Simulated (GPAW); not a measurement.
**Run report: CH3AlO, property calculation**

The run: property calculation of CH3AlO (Al(CO)H3). Method and program: PBE/real-space grid, RKS, scalar-relativistic datasets (GPAW 26.7.0).

The geometry comes from this level: GFN2-xTB.

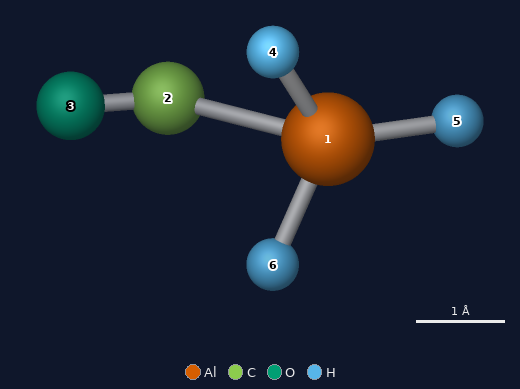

**Figure 1.** The structure (ball-and-stick view, seen at a tilt; atoms are numbered from 1 in the order of the input). Sticks mark near contacts.

### Input (sp.py)
```python
import numpy as np
from ase.io.zmatrix import parse_zmatrix
from ase.units import Debye
from gpaw import GPAW

# Geometry
zmat = """
Al
C 1 r2
O 2 r3 1 a3
H 1 r4 2 a4 3 d4
H 1 r5 4 a5 2 d5
H 1 r6 5 a6 4 d6
"""
values = dict(r2=2.093612, r3=1.1255, a3=141.15539, r4=1.576752, a4=78.41573, d4=-62.07753, r5=1.544892, a5=118.13175, d5=133.5215, r6=1.576944, a6=118.13178, d6=-157.66105)
molecule = parse_zmatrix(zmat, defs=values)
molecule.center(vacuum=4.5)

# Ground state
calc = GPAW(mode="fd", xc="PBE", maxiter=150, h=0.18, txt="-")
molecule.calc = calc

energy = molecule.get_potential_energy()
print(f"Energy = {energy:.5f} eV")
forces = molecule.get_forces()
print("Forces (eV/Ang)")
for symbol, f in zip(molecule.symbols, forces):
    print(f'{symbol:2} {f[0]:9.4f} {f[1]:9.4f} {f[2]:9.4f}')
dipole = molecule.get_dipole_moment() / Debye
print(f"Dipole = {np.linalg.norm(dipole):.3f} D")
homo, lumo = calc.get_homo_lumo()
print(f"HOMO = {homo:.3f} eV")
print(f"LUMO                    {lumo:.3f} eV")
print(f"Gap                     {lumo - homo:.3f} eV")
```

Machine: 1 thread of Intel Xeon @ 2.70GHz, 189 GiB of memory available, shared host.

Launched with:
```bash
python3 sp.py
```

### The program's output
```
__  _  _
 | _ |_)|_||  |
 |__||  | ||/\| - 26.7.0

units:  Angstrom and eV
cores:  1
OpenMP: False

Versions:
  Python: 3.12.14
  ASE:    3.29.0
  Numpy:  2.5.5
  Scipy:  1.18.1
  Libxc:  7.0.0

Input parameters:
  mode=FD(),
  h=0.18,
  maxiter=150,
  xc=XC(name='PBE')

Diagonalizing LCAO Hamiltonian
Converting LCAO to fd mode
        .-------------------------------.
       /|                               |
      / |                               |
     /  |                               |
    /   |                               |
   /    |                               |
  /     |                               |
 *      |                               |
 |      |           H                   |
 |      |                               |
 |      |         Al   C  O             |
 |      |      H                        |
 |      |           H                   |
 |      |                               |
 |      .-------------------------------.
 |     /                               /
 |    /                               /
 |   /                               /
 |  /                               /
 | /                               /
 |/                               /
 *-------------------------------*

Atoms  # Å, Bohr magnetons
|   | symbol |        x |        y |        z |    initial magnetic moments |
|---|--------|----------|----------|----------|-----------------------------|
| 0 |     Al | 5.565339 | 5.618813 | 5.863645 | ( 0.0000,  0.0000,  0.0000) |
| 1 |      C | 7.658951 | 5.618813 | 5.863645 | ( 0.0000,  0.0000,  0.0000) |
| 2 |      O | 8.535546 | 6.324738 | 5.863645 | ( 0.0000,  0.0000,  0.0000) |
| 3 |      H | 5.881965 | 6.342129 | 7.228456 | ( 0.0000,  0.0000,  0.0000) |
| 4 |      H | 4.500000 | 4.500000 | 5.862205 | ( 0.0000,  0.0000,  0.0000) |
| 5 |      H | 5.883954 | 6.343871 | 4.500000 | ( 0.0000,  0.0000,  0.0000) |

Unit cell  # Å
| periodic |         x |         y |         z |   lengths |    angles |
|----------|-----------|-----------|-----------|-----------|-----------|
|       no | 13.035546 |  0.000000 |  0.000000 | 13.035546 | 90.000000 |
|       no |  0.000000 | 10.843871 |  0.000000 | 10.843871 | 90.000000 |
|       no |  0.000000 |  0.000000 | 11.728456 | 11.728456 | 90.000000 |

Number of symmetries: 1
Symmetry operations  # r_c * U_cc + t_c -> r_c
|   | kind |            matrix            |
|---|------|------------------------------|
| 0 |  E   |  1, 0, 0,  0, 1, 0,  0, 0, 1 |

BZ-sampling:
  Number of BZ points: 1
  Number of IBZ points: 1

  Monkhorst-Pack size: [1, 1, 1]
  Monkhorst-Pack shift: [0, 0, 0]

K-points  # in reciprocal-cell coordinates
|   |                                coordinates |     weight |
|---|--------------------------------------------|------------|
| 0 | (  0.00000000,   0.00000000,   0.00000000) | 1.00000000 |

Uniform wave function grid shape: (np.int64(71), np.int64(59), np.int64(63))
Spin-components: 1 (collinear spins)
Bands:           14
Projectors:      24
Spin-degeneracy: 2
Datatype:        float64

  Storage: CPU
  Wave functions: 29_557_584 bytes (29_557_584 per core)

Parallelization:
  kpt:    1
  domain: 1
  band:   1

Density:
  Valence electrons: 16.0
  Components: 1
  Grid points: [72 60 64]
  Charge: 0.0  # |e|

Potential:
  Grid points: [72 60 64]

species:
  Al:
    name:    Aluminium
    Z:       13.0
    valence: 3
    core:    10
    charge:  0.0  # [|e|]
    file:    Al.PBE.gz
    compensation charges:
      type: gauss
      rc: 0.34  # [Å]
      lmax: 2
    cutoffs:
      filter: 1.91  # [Å]
      core: 2.36  # [Å]
    projectors
    | kind |    occ | energy [eV] | rcut [Å] |
    |------|--------|-------------|----------|
    |   3s |  2.000 |      -7.753 |    1.085 |
    |   3p |  1.000 |      -2.712 |    1.085 |
    |    s |        |      19.459 |    1.085 |
    |    p |        |      24.499 |    1.085 |
    |    d |        |       0.000 |    1.085 |

    Using partial waves for Al as LCAO basis

  C:
    name:    Carbon
    Z:       6.0
    valence: 4
    core:    2
    charge:  0.0  # [|e|]
    file:    C.PBE.gz
    compensation charges:
      type: gauss
      rc: 0.20  # [Å]
      lmax: 2
    cutoffs:
      filter: 1.14  # [Å]
      core: 1.14  # [Å]
    projectors
    | kind |    occ | energy [eV] | rcut [Å] |
    |------|--------|-------------|----------|
    |   2s |  2.000 |     -13.751 |    0.635 |
    |   2p |  2.000 |      -5.284 |    0.635 |
    |    s |        |      13.461 |    0.635 |
    |    p |        |      21.927 |    0.635 |
    |    d |        |       0.000 |    0.635 |

    Using partial waves for C as LCAO basis

  O:
    name:    Oxygen
    Z:       8.0
    valence: 6
    core:    2
    charge:  0.0  # [|e|]
    file:    O.PBE.gz
    compensation charges:
      type: gauss
      rc: 0.21  # [Å]
      lmax: 2
    cutoffs:
      filter: 1.17  # [Å]
      core: 0.83  # [Å]
    projectors
    | kind |    occ | energy [eV] | rcut [Å] |
    |------|--------|-------------|----------|
    |   2s |  2.000 |     -23.961 |    0.688 |
    |   2p |  4.000 |      -9.029 |    0.598 |
    |    s |        |       3.251 |    0.688 |
    |    p |        |      18.182 |    0.598 |
    |    d |        |       0.000 |    0.619 |

    Using partial waves for O as LCAO basis

  H:
    name:    Hydrogen
    Z:       1.0
    valence: 1
    core:    0
    charge:  0.0  # [|e|]
    file:    H.PBE.gz
    compensation charges:
      type: gauss
      rc: 0.15  # [Å]
      lmax: 2
    cutoffs:
      filter: 0.85  # [Å]
      core: 0.53  # [Å]
    projectors
    | kind |    occ | energy [eV] | rcut [Å] |
    |------|--------|-------------|----------|
    |   1s |  1.000 |      -6.494 |    0.476 |
    |    s |        |      20.717 |    0.476 |
    |    p |        |       0.000 |    0.476 |

    Using partial waves for H as LCAO basis

Reference energy: -9709.374168  # eV

eigensolver:
  PPCG
  Converge bands: occupied
  niter=2

density mixing:
  MSR1-Mixer
  Pratt-step length: 0.05
  Maximum mixing coefficient: 0.75
  Old densities: 10
  SVD Regularization: 0.005
  Good broyden scale: 1.0
  Trust region scale: 1.0
  Backstep threshold: 4.0
  History deletion threshold: 6.0
  Fourier metric: weight=20.0, sigma=0.015

occupation numbers:
  # Zero width

FastPoissonSolver using
    Stencil: 6*3+1=19 point O(h^6) finite-difference Laplacian
    FFT axes: []
    FST axes: [np.int64(1), np.int64(2), np.int64(0)]

xc functional:
  name: PBE with 2 nearest neighbor stencil
interpolation: tri-quintic # 5. degree polynomial

Initialization done in: 6.265 s

convergence criteria:
- Maximum [total energy] change in last 3 cyles: 0.0005 eV / valence electron
- Maximum integral of absolute [dens]ity change: 0.0001 electrons / valence electron
- Maximum integral of absolute [eigenst]ate change: 4e-08 eV^2 / valence electron
maximum number of iterations: 150

SCF iterations
|iter     |     time |      energy | eigst |  dens |
|---------|----------|-------------|-------|-------|
|iter:   1| 00:00:09 |  -29.963853 | +1.24 |       |
|iter:   2| 00:00:13 |  -29.752041 | -0.02 | -0.64 |
|iter:   3| 00:00:17 |  -28.376319 | +0.09 | -0.67 |
|iter:   4| 00:00:20 |  -28.027820 | -0.04 | -1.14 |
|iter:   5| 00:00:23 |  -27.915947 | -0.44 | -1.40 |
|iter:   6| 00:00:25 |  -27.923417 | -1.78 | -1.81 |
|iter:   7| 00:00:28 |  -27.923887c| -2.53 | -2.40 |
|iter:   8| 00:00:30 |  -27.923923c| -3.54 | -2.91 |
|iter:   9| 00:00:33 |  -27.923927c| -4.26 | -3.30 |
|iter:  10| 00:00:35 |  -27.923927c| -5.16 | -4.10c|
|iter:  11| 00:00:38 |  -27.923927c| -5.87 | -4.45c|
|iter:  12| 00:00:40 |  -27.923927c| -6.59 | -5.19c|
|iter:  13| 00:00:43 |  -27.923927c| -7.27 | -5.43c|
|iter:  14| 00:00:44 |  -27.923927c| -7.77c| -5.84c|

Converged in 14 steps
SCF loop duration: 37.943 s (2.710 s/step)
Energy contributions relative to reference atoms: (reference = -9709.374168)

Energy contributions:
  Kinetic:          38.529325
  Coulomb:         -41.735914
  Zero:              0.546214
  External:          0.000000
  Xc:              -25.263554
  Entropy:           0.000000
  Spinorbit:         0.000000
  ----------------------------
  Free energy:     -27.923927
  Extrapolated:    -27.923927

dipole moment: (0.244964, -0.080154, -0.000058)  # |e|*Ang

Fermi level: -5.060
Eigenvalues  # (at kpt = [0.000, 0.000, 0.000])
| band index |      eig [eV] | occ [0-2] |
|------------|---------------|-----------|
|          0 |       -29.899 |     2.000 |
|          1 |       -14.882 |     2.000 |
|          2 |       -12.831 |     2.000 |
|          3 |       -12.463 |     2.000 |
|          4 |       -11.854 |     2.000 |
|          5 |        -9.014 |     2.000 |
|          6 |        -7.428 |     2.000 |
|          7 |        -7.044 |     2.000 |
|          8 |        -3.076 |     0.000 |
|          9 |        -2.651 |     0.000 |
|         10 |        -1.065 |     0.000 |
|         11 |        -0.115 |     0.000 |
|         12 |         0.417 |     0.000 |
|         13 |         0.711 |     0.000 |

Gap: 3.968 eV
Transition (v -> c):
  (s=0, k=0, n=7, [0.00, 0.00, 0.00]) -> (s=0, k=0, n=8, [0.00, 0.00, 0.00])
No difference between direct/indirect transitions
vacuum-level: 0.000  # V
Energy = -27.92393 eV

Forces  # eV/Ang
|        x |        y |        z |
|----------|----------|----------|
| -0.14814 |  0.08983 | -0.00130 |  # Al   0
| -1.28053 | -1.00772 | -0.00077 |  # C    1
|  1.71889 |  0.86759 |  0.00123 |  # O    2
| -0.04410 |  0.39045 |  0.34971 |  # H    3
| -0.25245 | -0.71392 | -0.00158 |  # H    4
| -0.04398 |  0.39124 | -0.34823 |  # H    5

Force computation time: 0.110  # s
Forces (eV/Ang)
Al   -0.1481    0.0898   -0.0013
C    -1.2805   -1.0077   -0.0008
O     1.7189    0.8676    0.0012
H    -0.0441    0.3905    0.3497
H    -0.2524   -0.7139   -0.0016
H    -0.0440    0.3912   -0.3482
Dipole = 1.238 D
HOMO = -7.044 eV
LUMO                    -3.076 eV
Gap                     3.968 eV
```

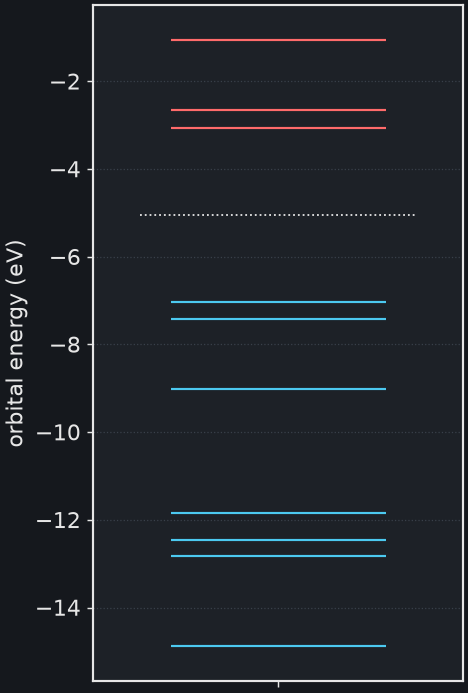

**Figure 2.** Orbital energies near the frontier; the dotted line parts filled from empty levels, and levels within 0.02 eV of each other stand side by side. Highest filled −7.04 eV, lowest empty −3.08 eV, 3.96 eV apart.

### Summary

| quantity | value |
| --- | --- |
| outcome | converged |
| energy relative to the program's reference atoms | −27.9239 eV |
| largest force | 1.925 eV/Å |
| HOMO | −7.04 eV |
| LUMO | −3.08 eV |
| dipole moment | 1.24 D |
| wall time | 45 s |
| peak memory | 0.68 GiB |
